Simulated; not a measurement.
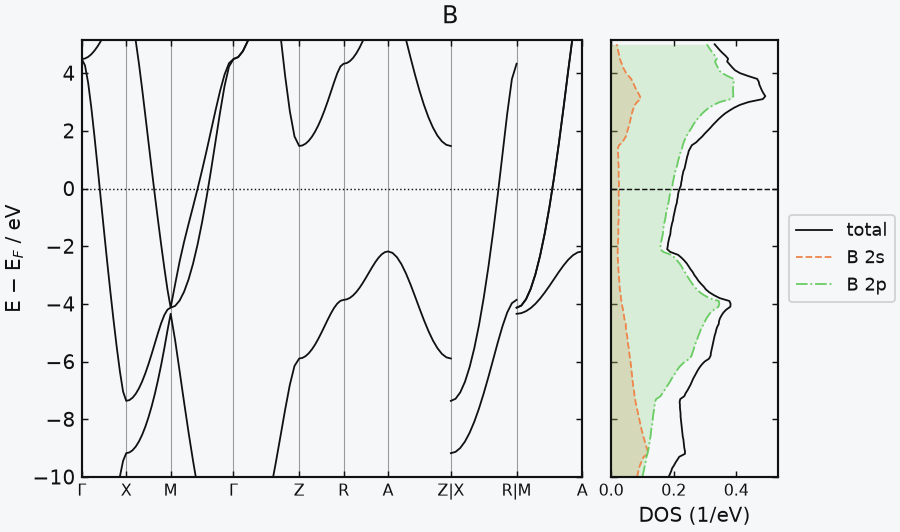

Band structure and density of states. Energies are counted from the Fermi level. The partial curves are projected on Löwdin-orthogonalised atomic shells.

Q: What lattice type does the k path imply?

A: A primitive tetragonal lattice: the path Γ–X–M–Γ–Z–R–A–Z|X–R|M–A runs through the special points of its Brillouin zone.

Structure: B, space group P4/mmm (No. 123), 1 atom in the cell.

Level of theory: DFT PBE, scalar-relativistic, plane waves, PAW, no spin polarisation, 24×24×34 k mesh, 420 eV cutoff, Gaussian smearing of 0.1 eV.

Q: Metal, semiconductor or insulator?

A: A metal: 2 bands cross the Fermi level along this path.

Q: Which levels at Z lie nearest to the Fermi level?

A: At Z the nearest levels lie 5.89 eV below and 1.47 eV above the Fermi level.

The structure is an invented one, so it need not be a known or stable phase.

The PBE single point behind this took 12 s on one thread of Intel Xeon 6975P-C (Granite Rapids), with a peak memory of 0.45 GiB. The host was shared, so the time is rough. The program was a development build.
